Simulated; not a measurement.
# A defect in a wire: Ir wire along [110], 2 atoms a period, Pt in place of one Ir, part 2 of 4

What does the defect do to the conductance?

DFT PBE, plane waves, PAW; relaxation of a wire's period (the session's first sound run).

So far. Step 2 (Relaxing the period): The cell's length comes to 2.441 Å with an absolute moment of 1.36 μB a cell.

## 3. The perfect wire

This step: DFT PBE, plane waves, PAW; channels and complex bands of a perfect wire.

At the relaxed period the Bloch states of the perfect wire are found at each energy: those that move forward count the open channels, and those that decay describe how a disturbance dies away inside the wire itself. An energy step of 0.035 eV is under the 0.039 eV that the program asks for its thermal average at 300 K.

File input.yaml:

```yaml
crystal:
  lattice:
    - [8.735, 0.0, 0.0]
    - [0.0, 8.168, 0.0]
    - [0.0, 0.0, 2.4413515355]
  atoms:
    - { symbol: Ir, position: [0.393497795, 0.424336134, 0.0], spin: 0.52 }
    - { symbol: Ir, position: [0.606502205, 0.575694672, 0.5], spin: 0.52 }
magnetization:
  spin_polarized: true
kpoints:
  mp_grid: { grid: [1, 1, 33] }
scf:
  occupations: { method: fermi_dirac, width: 0.05 }
hamiltonian:
  xc: pbe
output:
  transmission:
    e_range: [-1.26, 1.26]
    de: 0.035
    kmesh: [1, 1]
    reduced_basis: true
    leads: [[0, 0]]
basis:
  ecutwfc: "350 eV"
```

On the command line:

```bash
dft run input.yaml --threads 4 --pin off --max-ram 16384MiB --backend cpu --events-out ev --progress --plain --runs-dir out
```

Numbers of over 12 decimals in the logs are rounded to 6 here.

The log of the run:

```text
Warning: basis.ecutwfc = 350 eV is below the records' recommended 420 eV, and the density's cutoff is lower with it unless basis.ecutrho_ratio is high enough to keep the records' density cutoff: compare with a run at a higher cutoff
[...]
Crystal: 2 atoms, lattice volume = 174.184 Å³
Basis set: ecut = 350 eV, 2609 PW (Γ)
Bands: 22, of which v1, the nominal top of the filled ones, is band 17 counted from 1 (16 counted from 0)
Symmetry: 4 space group operations
[...]
k-points: 17 of 33
[...]
Starting moments: Σ|m| = 1.04 μB on 2 of 2 sites
[...]
SCF iter   1: F=—  HF=-23864.188831 eV  |F-HF|=—  |Δ(HF+E_count)|=         —  Δρ=1.30e-2 (↑1.30e-2 ↓1.21e-2)  dr2=1.63e0  dr2_m=2.78e-2  M=0.720 μB ∫|m|=0.721 μB  β_m=0.30  ethr=3.10e-3  ⟨swp⟩=6.4  Hψ=3461  notcnv=0
[...]
SCF iter  12: F=-23864.687594 eV  HF=-23864.687594 eV  |F-HF|=8.66e-10  |Δ(HF+E_count)|=  1.27e-10  Δρ=8.24e-7 (↑8.24e-7 ↓4.41e-7)  dr2=2.08e-9  dr2_m=3.25e-10  M=1.445 μB ∫|m|=1.454 μB  ethr=2.68e-11  ⟨swp⟩=1.6  Hψ=2483  notcnv=0
SCF 1 converged in 12 iterations: F = -23864.687594 eV  dr2 = 2.08e-9
[...]
transmission: 6 of 36 steps passed
transmission: 9 of 36 steps passed
[...]
transmission: 36 of 36 steps passed
SCF converged after 12 iterations
Magnetization: 1.4449 μB (17.7224 up, 16.2776 down)
Absolute magnetization: 1.4542 μB (∫|ρ↑−ρ↓|, with the PAW one-centre terms)
[...]
Per-site moments (μB) at R_I (Å): [(0.552054, 1.007058), (0.552054, 1.007058)]
Free energy (F): -23864.687594 eV
[...]
Internal energy: -23864.648340 eV  (E = F + TS)
E sigma→0 (E₀):  -23864.667967 eV
Entropy (-TS):   -0.039255 eV (-19.627 meV/atom)
Fermi energy:    -0.448649 eV
[...]
--- Band table (eV; the first three rows and the last of 34) ---
  k-point 0 ↑: bands = [... 13 lower, -1.7018, -1.3549, -1.2709, -0.9535, 0.2688, 0.7502, 1.4283, 1.6998, ... 1 higher]
  k-point 1 ↑: bands = [... 13 lower, -1.6933, -1.4927, -1.3634, -0.7486, 0.2165, 0.5811, 1.1492, 1.8564, ... 1 higher]
  k-point 2 ↑: bands = [... 13 lower, -1.8448, -1.6578, -1.3931, -0.4552, 0.0730, 0.2280, 0.7065, 2.1743, ... 1 higher]
  k-point 16 ↓: bands = [... 13 lower, -0.5376, -0.4919, -0.4062, 0.1087, 0.1945, 4.3850, 4.7161, 8.2608, ... 1 higher]
--- Transmission ---
  basis      : 527 plane waves across, 3 finite elements along
  points     : 1, standing for a mesh of 1 x 1
  filling    : by the input's occupations and mesh, since the crystals that have channels conduct as metals do. If one of these is a semiconductor, that mesh has misplaced its level
  energies   : 73 from -1.260000 to 1.260000 eV about the Fermi level, 0.035000 eV apart; the leads are filled to 0.000000 eV, and channels, transmission and decay are at 0.000000 eV
  crystal 0  : Ir2, at the sites [0, 0], period 2.4414 Å: whole cells are its period
    offset         : up to 0.0000 Å between an atom of the period and one for which it stands
    filled         : 3.4 meV under the level at which it is neutral
    channels       : 7.000000e0 up, 9.000000e0 down
    conductance    : 8.6650e14 S/m² at 300 K; may be off by some 0.0 % by where its bands' edges are placed, 0.0 % from the distance to neutral
```

Wall time 40 s (4 threads of Arm Neoverse V1, shared host); peak memory 0.59 GiB.

In the SCF lines HF is the Harris–Foulkes energy and dr2 the Hartree energy of the density residual, in eV; the loop may stop once dr2 is under the threshold and the program's other checks hold. Hψ counts applications of the Hamiltonian.

This step gave:

```
energy at zero smearing                                   : -23864.6680 eV
total moment                                              : 1.445 μB
absolute moment                                           : 1.454 μB
channels at the energy nearest the Fermi level, spin up   : 7
channels at the energy nearest the Fermi level, spin down : 9
conductance of the lead as this run defines it            : 7.979 G₀
band gap                                                  : 0 eV
```

Table of open channels of the lead by energy, zero at the Fermi level:

| energy (eV) | spin up | spin down |
| --- | --- | --- |
| -1.190 | 8 | 5 |
| -1.085 | 8 | 7 |
| -1.015 | 8 | 7 |
| -0.910 | 8 | 7 |
| -0.805 | 6 | 7 |
| -0.700 | 8 | 8 |
| -0.595 | 8 | 8 |
| -0.490 | 9 | 7 |
| -0.385 | 9 | 7 |
| -0.315 | 7 | 7 |
| -0.210 | 7 | 8 |
| -0.105 | 7 | 8 |
| 0.000 | 7 | 9 |
| 0.105 | 7 | 9 |
| 0.210 | 7 | 7 |
| 0.315 | 5 | 7 |
| 0.385 | 5 | 7 |
| 0.490 | 5 | 7 |
| 0.595 | 5 | 7 |
| 0.700 | 5 | 5 |
| 0.805 | 4 | 5 |
| 0.910 | 4 | 5 |
| 1.015 | 4 | 5 |
| 1.085 | 4 | 5 |
| 1.190 | 4 | 4 |

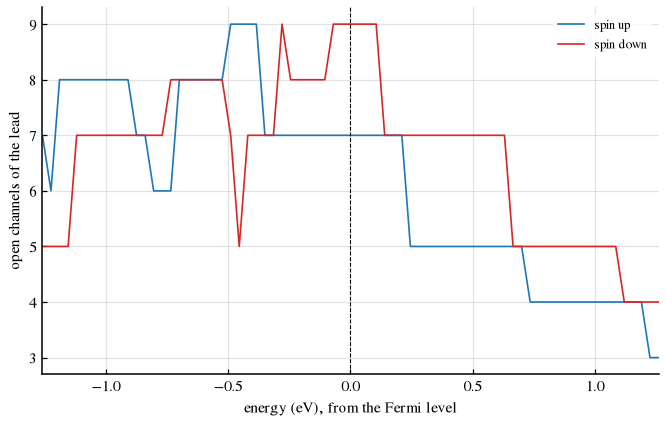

Open channels of the lead, plotted against energy.

Spin up; the slowest values at each energy, most degenerate partners merged, listed up to 1.5 1/Å. The Im kz of the slowest decaying states by energy, zero at the Fermi level:

| energy (eV) | decay 1 (Å⁻¹) | decay 2 (Å⁻¹) | decay 3 (Å⁻¹) | decay 4 (Å⁻¹) |
| --- | --- | --- | --- | --- |
| -1.190 | 0.194 | 0.723 | 1.07 | 1.23 |
| -1.015 | 0.151 | 0.616 | 1.04 | 1.21 |
| -0.805 | 0.0170 | 0.0841 | 0.344 | 1.01 |
| -0.595 | 0.0333 | 0.358 | 0.985 | 1.16 |
| -0.385 | 0.325 | 0.956 | 1.14 | 1.15 |
| -0.210 | 0.265 | 0.309 | 0.932 | 1.12 |
| 0.000 | 0.380 | 0.467 | 0.905 | 1.10 |
| 0.210 | 0.458 | 0.559 | 0.879 | 1.07 |
| 0.385 | 0.137 | 0.509 | 0.615 | 0.859 |
| 0.595 | 0.204 | 0.560 | 0.669 | 0.837 |
| 0.805 | 0.0986 | 0.252 | 0.601 | 0.712 |
| 1.015 | 0.174 | 0.290 | 0.637 | 0.749 |
| 1.190 | 0.213 | 0.318 | 0.663 | 0.776 |

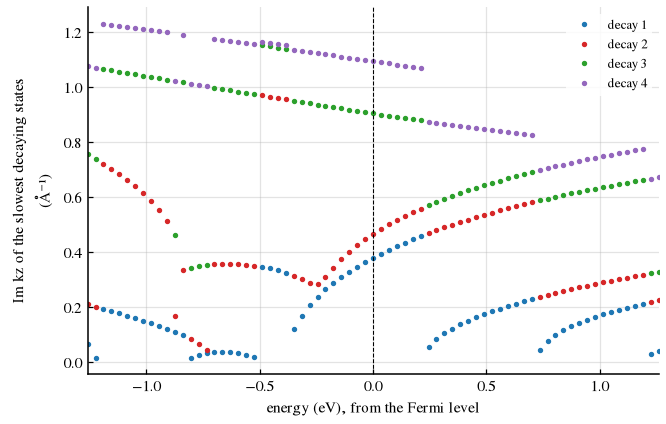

Im kz of the slowest decaying states against energy.

Spin down; the slowest values at each energy, most degenerate partners merged, listed up to 1.5 1/Å. The Im kz of the slowest decaying states by energy, zero at the Fermi level:

| energy (eV) | decay 1 (Å⁻¹) | decay 2 (Å⁻¹) | decay 3 (Å⁻¹) | decay 4 (Å⁻¹) |
| --- | --- | --- | --- | --- |
| -1.2600 | 0.124 | 0.288 | 0.510 | 0.950 |
| -1.0150 | 0.246 | 0.372 | 0.884 | 1.09 |
| -0.7350 | 0.185 | 0.793 | 1.05 | 1.19 |
| -0.4900 | 0.0129 | 0.117 | 0.686 | 1.02 |
| -0.2450 | 0.0436 | 0.125 | 0.505 | 0.987 |
| 0.0000 | 0.345 | 0.953 | 1.11 | 1.12 |
| 0.2450 | 0.210 | 0.297 | 0.921 | 1.08 |
| 0.4900 | 0.312 | 0.359 | 0.889 | 1.05 |
| 0.7350 | 0.0968 | 0.450 | 0.478 | 0.860 |
| 1.0150 | 0.196 | 0.525 | 0.582 | 0.830 |
| 1.2600 | 0.132 | 0.250 | 0.576 | 0.646 |

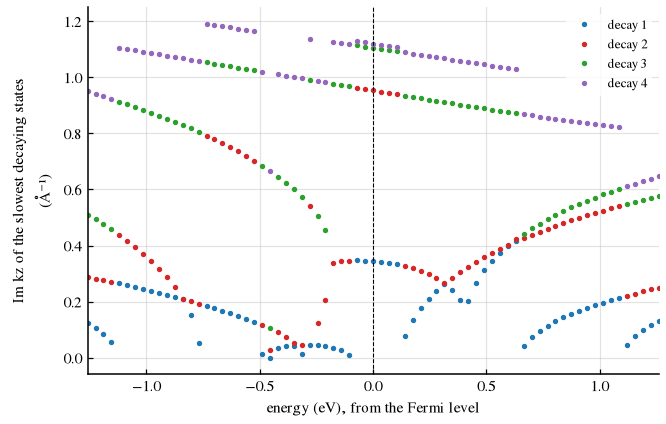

Im kz of the slowest decaying states, plotted against energy.

Site moment by atom:

| atom | site moment (μB) |
| --- | --- |
| Ir1 | 0.552 |
| Ir2 | 0.552 |

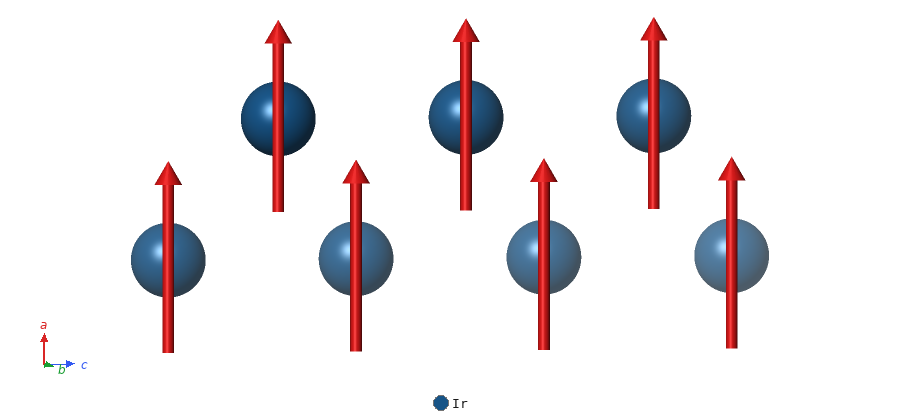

Site moment as arrows, the longest 0.552 μB. Up and down stand for the sign. Arrows give size and sign along the axis of quantisation, drawn up and down the page. 1×1×3 cells are drawn. Some periodic images of atoms are drawn too.

By hand: the program gives 8.6650 × 10^14 S/m² over the cell's cross-section of 71.35 Å² = 7.135 × 10^-19 m², so one cell conducts 6.182 × 10^-4 S. Divided by G0 = 2e²/h = 7.748 × 10^-5 S this is 7.98 G0, a resistance of 1.62 kΩ.

At the computed energy nearest the Fermi level there are 7 spin-up and 9 spin-down channels, and the thermal average gives 7.98 G₀.

(Continued in part 3 of 4.)

[Logs are printed without paths, hosts, clocks, repeated set-up lines and the standing remarks that a program may print on its own settings, such as how far it seeks lower states.]

[Hosts, paths, dates, database ids (printed as entryN), source tags and the programs' standing remarks are cut or masked in the printed files.]
